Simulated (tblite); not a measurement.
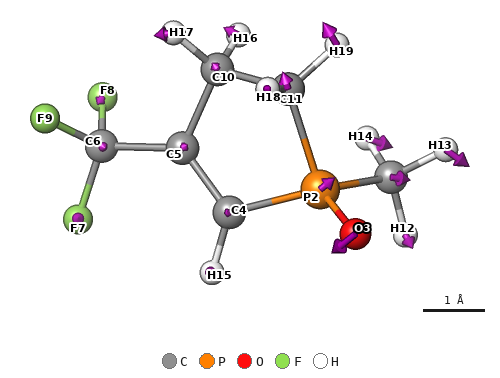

A relaxation of C6H8F3OP. The starting structure is drawn; purple arrows show the displacements, magnified 5 times. The two geometries are superimposed by the best rigid fit.

Style: ball-and-stick. Shown at a tilt.

Method: GFN2-xTB geometry optimisation, gas phase (tblite). 

> Describe the change and its energy.

The O atom moves most after the best rigid fit: 0.13 Å. Largest moves by element: O 0.13 Å, H 0.10 Å, C 0.08 Å, P 0.07 Å, F 0.04 Å. Among the contacts that change: C–P 1.743 → 1.825 Å, O–P 1.518 → 1.464 Å, C–P 1.788 → 1.830 Å, C–P 1.807 → 1.847 Å. Bond angles that change, for instance: O–P–C 125.3° → 117.8°, O–P–C 112.3° → 117.0°, C–C–C 115.2° → 118.6°. The energy falls by 7.26 kcal/mol in 46 geometry steps.
